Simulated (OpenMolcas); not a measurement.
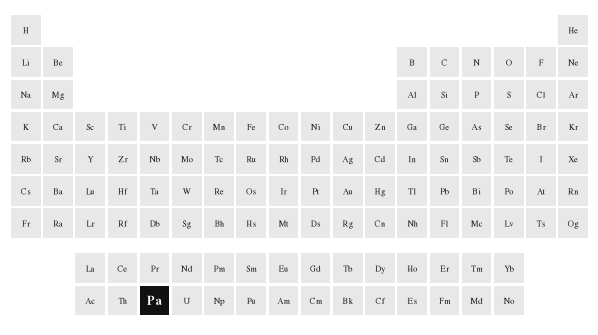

**Figure 1.** The place of protactinium in the periodic table.

## Multiconfigurational calculation, with input and output: Pa²⁺

- system: Pa²⁺.
- method: state-averaged MS-CASPT2, IPEA shift 0.25, imaginary shift 0.1 hartree, semicore shells correlated, active space 3 electrons in the shells 5f 6f, basis ANO-RCC-VTZP, DKH2 scalar Hamiltonian, spin-orbit coupling by RASSI with atomic mean-field integrals (OpenMolcas)

### Input
```
&GATEWAY
Coord
1

Pa 0.0 0.0 0.0
Basis=ANO-RCC-VTZP
Group=XYZ
NoMove
AngMom=0.0 0.0 0.0
AMFI
&SEWARD
&RASSCF
FileOrb=start.orb
Symmetry=2
Spin=4
nActEl=3 0 0
Inactive=21 22
Ras2=0 7
CIRoot=35 35 1
SDav=35
CIMx=300
Iter=120 100
PrWF=0.3
OrbListing=Nothing
MaxOrb=0
Atom
>>> COPY $Project.JobIph JOBPRE
&RASSCF
FileOrb=start.orb
Symmetry=2
Spin=4
nActEl=3 0 0
Inactive=21 22
Ras2=0 14
CIRoot=35 35 1
SDav=364
CIMx=300
Iter=120 100
PrWF=0.3
OrbListing=Nothing
MaxOrb=0
Atom
>>> COPY $Project.JobIph JOB001
&RASSCF
FileOrb=start.orb
Symmetry=2
Spin=2
nActEl=3 0 0
Inactive=21 22
Ras2=0 14
CIRoot=43 43 1
SDav=910
CIMx=300
Iter=120 100
PrWF=0.3
OrbListing=Nothing
MaxOrb=0
Atom
>>> COPY $Project.JobIph JOB002
&RASSI
NrOfJobIphs=2 35 43
1 2 3 4 5 6 7 8 9 10 11 12 13 14 15 16 17 18 19 20 21 22 23 24 25 26 27
28 29 30 31 32 33 34 35
1 2 3 4 5 6 7 8 9 10 11 12 13 14 15 16 17 18 19 20 21 22 23 24 25 26 27
28 29 30 31 32 33 34 35 36 37 38 39 40 41 42 43
IphNames
JOB001
JOB002
EJob
SpinOrbit
DIPRint=1.0
SOCoupling=1000.0
Subsets=2
MEES
Property=10
'ANGMOM' 1 'ANGMOM' 2 'ANGMOM' 3 'MLTPL  1' 1 'MLTPL  1' 2 'MLTPL  1' 3
'AMFI' 1 'AMFI' 2 'AMFI' 3 'MLTPL  2' 6
SOProperty=3
'ANGMOM' 1 'ANGMOM' 2 'ANGMOM' 3
>>> COPY JOB001 $Project.JobIph
&CASPT2
Multistate=35 1 2 3 4 5 6 7 8 9 10 11 12 13 14 15 16 17 18 19 20 21 22
23 24 25 26 27 28 29 30 31 32 33 34 35
Frozen=20 19
IPEA=0.25
Imaginary=0.1
MaxIter=60
WThr=0.0 0.3 0.05
PrWF=0.5
NoMix
>>> COPY JOB002 $Project.JobIph
&CASPT2
Multistate=43 1 2 3 4 5 6 7 8 9 10 11 12 13 14 15 16 17 18 19 20 21 22
23 24 25 26 27 28 29 30 31 32 33 34 35 36 37 38 39 40 41 42 43
Frozen=20 19
IPEA=0.25
Imaginary=0.1
MaxIter=60
WThr=0.0 0.3 0.05
PrWF=0.5
NoMix
```

The file start.orb holds starting orbitals from an earlier step.

Hardware: 1 thread of Intel Xeon (Granite Rapids), 64 GiB of memory available, shared host.

Run as:
```bash
OMP_NUM_THREADS=1 MOLCAS_MEM=2816 MOLCAS_PROJECT=a pymolcas a.inp > a.log  # once for each step of the input, in one work folder
```

### Output (extracts)
```
--- CASPT2 ---
Orbital specifications:
      -----------------------

      Symmetry species                           1   2
                                                ag  au
      Frozen orbitals                           20  19
      Inactive orbitals                          1   3
      Active orbitals                            0  14
      Secondary orbitals                        36  27
      Deleted orbitals                           0   0
      Number of basis functions                 57  63
Type of calculation                        MS-CASPT2
      Fock operator                              state-specific
      IPEA shift                                 0.25
      Real shift                                 0.00
      Imaginary shift                            0.10
      The input orbitals will be transformed to quasi-canonical
Reference energy:      -27177.1015886903
      E2 (Non-variational):      -0.2986630307
      Shift correction:          -0.0007560257
      E2 (Variational):          -0.2994190564
      Total energy:          -27177.4010077467
      Residual norm:              0.0000006243
      Reference weight:           0.90450
      Contributions to the CASPT2 correlation energy
      Active & Virtual Only:         -0.0126401707
      One Inactive Excited:          -0.1392555914
      Two Inactive Excited:          -0.1467672687
Reference energy:      -27177.1015886903
      E2 (Non-variational):      -0.2976346947
      Shift correction:          -0.0004406064
      E2 (Variational):          -0.2980753011
      Total energy:          -27177.3996639914
      Residual norm:              0.0000004655
      Reference weight:           0.90548
      Contributions to the CASPT2 correlation energy
      Active & Virtual Only:         -0.0122553457
      One Inactive Excited:          -0.1386380241
      Two Inactive Excited:          -0.1467413249
::    CASPT2 Root  1     Total energy: -27177.40100775
::    CASPT2 Root  2     Total energy: -27177.39966399
::    CASPT2 Root  3     Total energy: -27177.39990500
::    CASPT2 Root  4     Total energy: -27177.39780876
::    CASPT2 Root  5     Total energy: -27177.40068432
::    CASPT2 Root  6     Total energy: -27177.40034879
::    CASPT2 Root  7     Total energy: -27177.39924023
::    CASPT2 Root  8     Total energy: -27177.39920159
::    CASPT2 Root  9     Total energy: -27177.39969238
::    CASPT2 Root 10     Total energy: -27177.39880502
::    CASPT2 Root 11     Total energy: -27177.39891984
::    CASPT2 Root 12     Total energy: -27177.39943695
::    CASPT2 Root 13     Total energy: -27177.39925911
::    CASPT2 Root 14     Total energy: -27177.37639305
::    CASPT2 Root 15     Total energy: -27177.37690689
::    CASPT2 Root 16     Total energy: -27177.37687092
::    CASPT2 Root 17     Total energy: -27177.37642834
::    CASPT2 Root 18     Total energy: -27177.37672388
::    CASPT2 Root 19     Total energy: -27177.37659484
::    CASPT2 Root 20     Total energy: -27177.37652684
::    CASPT2 Root 21     Total energy: -27177.37825712
::    CASPT2 Root 22     Total energy: -27177.35842842
::    CASPT2 Root 23     Total energy: -27177.35945615
::    CASPT2 Root 24     Total energy: -27177.35890153
::    CASPT2 Root 25     Total energy: -27177.36048065
::    CASPT2 Root 26     Total energy: -27177.35698654
::    CASPT2 Root 27     Total energy: -27177.35744528
::    CASPT2 Root 28     Total energy: -27177.35787242
::    CASPT2 Root 29     Total energy: -27177.35941298
::    CASPT2 Root 30     Total energy: -27177.35996509
```

### Outcome

```tsv
quantity	value
outcome	stopped at the time limit
peak memory	0.68 GiB
```

### What went wrong

The run was cut off by its time limit, so the output is incomplete. To bear in mind: CASPT2 multiplicity 2.

Run time: the OpenMolcas run behind this was stopped at its time limit after 1.9 h of wall time on one thread of Intel Xeon 6975P-C (Granite Rapids). The machine was shared with other jobs.
